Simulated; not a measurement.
## Atomic calculation, with input and output: At⁶⁺

The At⁶⁺ ion in the configuration [Kr] 4d10 4f14 5s1 5p6 5d10 6s2 (high spin). Computed at this level: scalar-relativistic Kohn-Sham, LDA (Slater exchange, Perdew-Wang correlation), spin-polarised, spherical densities, finite nucleus (the in-house radial solver).

Input:
```
Z 85
configuration [Kr] 4d10 4f14 5s1 5p6 5d10 6s2
relativity scalar-relativistic
functional lda,pw
spin polarised
nucleus finite rms 5.5391 fm
c 137.035999084
```

Energies in input and log are in hartree, lengths in bohr (the nuclear radius in fm).

Output:
```
1s      1   1.0000       -3523.07417263
2s      1   1.0000        -641.29705811
2p      1   3.0000        -546.35839617
3s      1   1.0000        -158.73927290
3p      1   3.0000        -131.79087843
3d      1   5.0000        -105.44859027
4s      1   1.0000         -39.64494192
4p      1   3.0000         -30.81011577
4d      1   5.0000         -20.94926424
4f      1   7.0000         -10.15209624
5s      1   1.0000          -9.74831948
5p      1   3.0000          -7.14377140
5d      1   5.0000          -4.21011417
6s      1   1.0000          -3.11003407
1s      2   1.0000       -3523.06268780
2s      2   1.0000        -641.29013597
2p      2   3.0000        -546.35179970
3s      2   1.0000        -158.73243862
3p      2   3.0000        -131.78401852
3d      2   5.0000        -105.44186418
4s      2   1.0000         -39.63370462
4p      2   3.0000         -30.79748283
4d      2   5.0000         -20.93452695
4f      2   7.0000         -10.13549613
5s      2   0.0000          -9.70727061
5p      2   3.0000          -7.10749537
5d      2   5.0000          -4.18434582
6s      2   1.0000          -3.10501583
Etot -22833.47494447582
Ekin 26059.69666095302
Encl -56974.61122725586
Eh 8477.687454714553
Exc -396.24783288753486
err 7.917944477218047e-09
it 14
```

Slater integrals of the outer shells (hartree):

| integral | value |
| --- | --- |
| F0(6s,6s) | 0.5284 |
| F0(6s,5d) | 0.6146 |
| G2(6s,5d) | 0.1203 |
| F0(6s,5p) | 0.6368 |
| G1(6s,5p) | 0.0577 |
| F0(6s,5s) | 0.6481 |
| G0(6s,5s) | 0.0346 |
| F0(5d,5d) | 0.8406 |
| F2(5d,5d) | 0.4461 |
| F4(5d,5d) | 0.3021 |
| F0(5d,5p) | 0.9148 |
| F2(5d,5p) | 0.4742 |
| G1(5d,5p) | 0.5862 |
| G3(5d,5p) | 0.3682 |

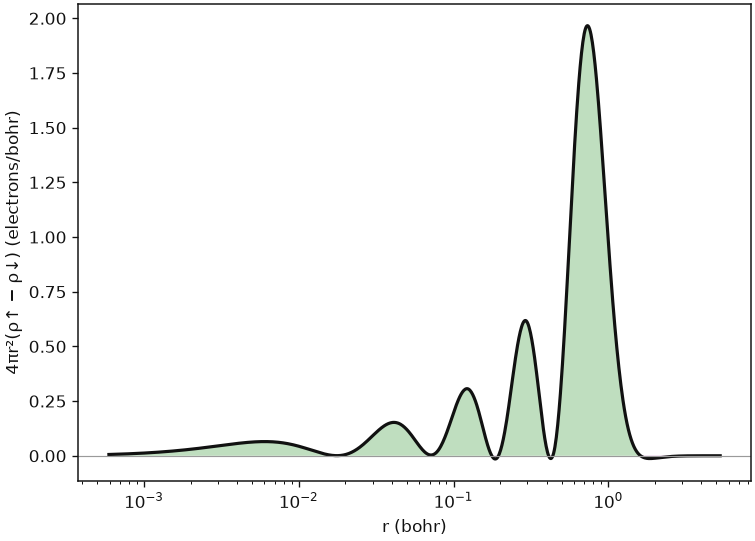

Figure 1. The radial spin density. The curve integrates to 1 unpaired electron, held by 5s (+1). Its largest value, 1.97 electrons/bohr, lies near r = 0.73 bohr. Regions of the opposite sign hold 0.0092 electrons in all, from the polarisation of filled shells.

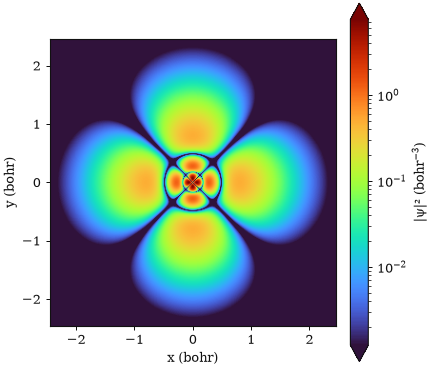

Figure 2. One occupied orbital of down spin is shown. In the xy plane through the nucleus, the colour gives |ψ|² on a logarithmic scale. The radial function comes from the spherical calculation and is multiplied by a real spherical harmonic; the overall sign is chosen so that the largest lobe of P(r) is positive; at the scalar-relativistic level it is the large component. It is 5d(x²−y²) of down spin. It has two nodal planes at 45° to x and y and 2 radial nodes, at r = 0.174 and 0.488 bohr. The outermost maximum of P² lies at 0.949 bohr, ⟨r⟩ = 1.07 bohr, 90 % of the charge lies within 1.57 bohr, and the eigenvalue is −113.9 eV, with 5 electrons in the shell for this spin.

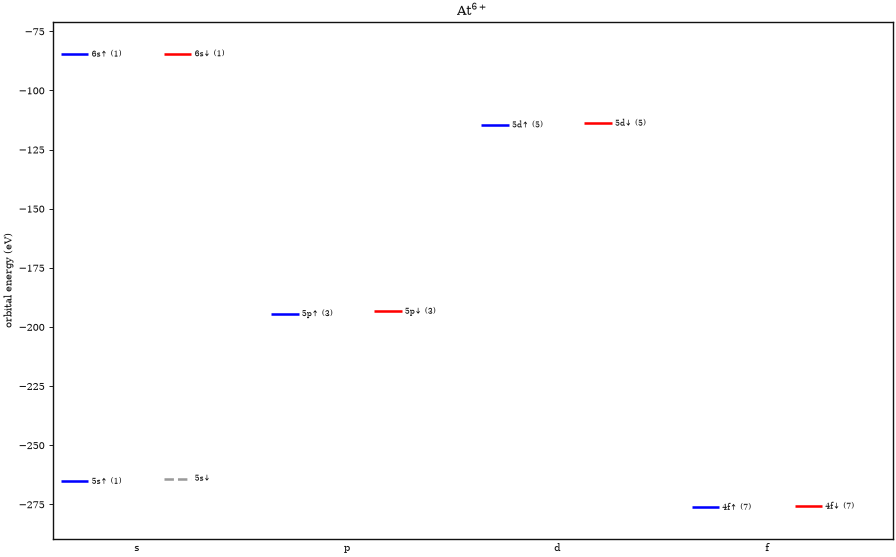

Figure 3. The outer levels are drawn by angular momentum (occupations in brackets, up spins at the left of each column and down spins at the right, empty levels dashed). The highest occupied level is 6s down at −84.5 eV. The highest 6 occupied levels, from the top down, are 6s down (−84.5 eV), 6s up (−84.6 eV), 5d down (−113.9 eV), 5d up (−114.6 eV), 5p down (−193.4 eV), 5p up (−194.4 eV). The lowest empty level drawn is 5s down at −264.1 eV, below the highest occupied one, so this filling isn't the aufbau one. The largest exchange splitting (down less up) among the shells drawn in both spins is that of 5s, 1.12 eV. The order isn't aufbau: the empty 5s down level lies under the highest occupied one.

Key numbers:

- outcome: converged
- total energy: −22833.4749 hartree
- kinetic energy: 26059.6967 hartree
- electron–nucleus energy: −56974.6112 hartree
- Hartree energy: 8477.6875 hartree
- exchange–correlation energy: −396.247833 hartree
- radius at density 0.001 e/bohr³: 3.00 bohr
- SCF iterations: 14
- hardware: 1 CPU thread, shared host

Run time: the run behind this took 0.22 s (wall time) on one thread (processor not recorded).
